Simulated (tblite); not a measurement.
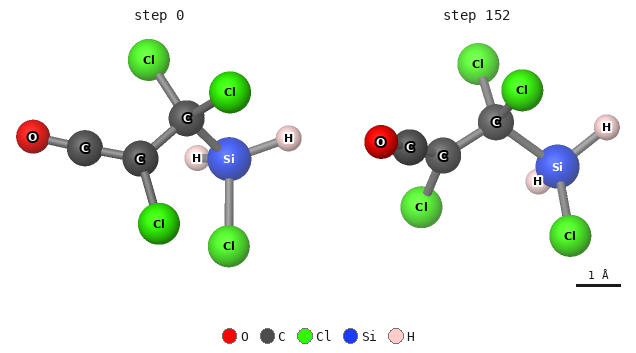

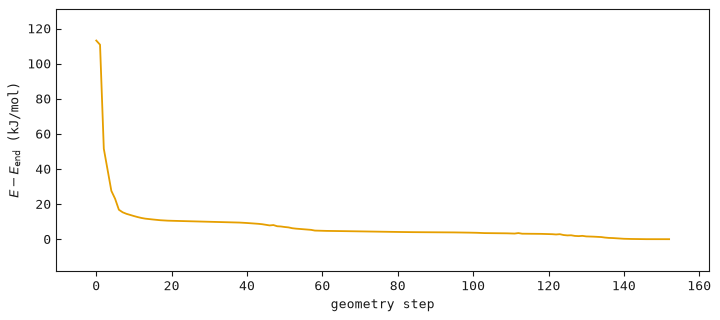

First and last geometry of a relaxation of C$_{3}$H$_{2}$Cl$_{4}$OSi, with the history of the run. A ball-and-stick model, seen at a tilt.

Computed with GFN2-xTB geometry optimisation, gas phase (tblite). 

Question: Read the history and describe the run.

Answer: It converged. The atom that moves furthest after the best rigid fit is a Cl atom (2.79 Å). Largest moves by element: Cl 2.79 Å, O 2.05 Å, C 0.82 Å, H 0.77 Å, Si 0.34 Å. Near-neighbour distances that change, for instance: Cl–Cl 2.580 → 3.692 Å, C–Cl 2.730 → 3.526 Å, Cl–Si 3.412 → 3.284 Å, Cl–Si 2.119 → 1.992 Å. Among the angles between lasting bonds that change: C–C–Si 106.0° → 115.1°, C–Si–H 111.8° → 103.9°, Cl–Si–H 106.4° → 112.6°. Among other motions, groups turn about C–C by about 100°. Over 152 geometry steps the energy falls by 113.2 kJ/mol. The run took 1.5 s on 1 thread of Arm Neoverse V2 (shared host).
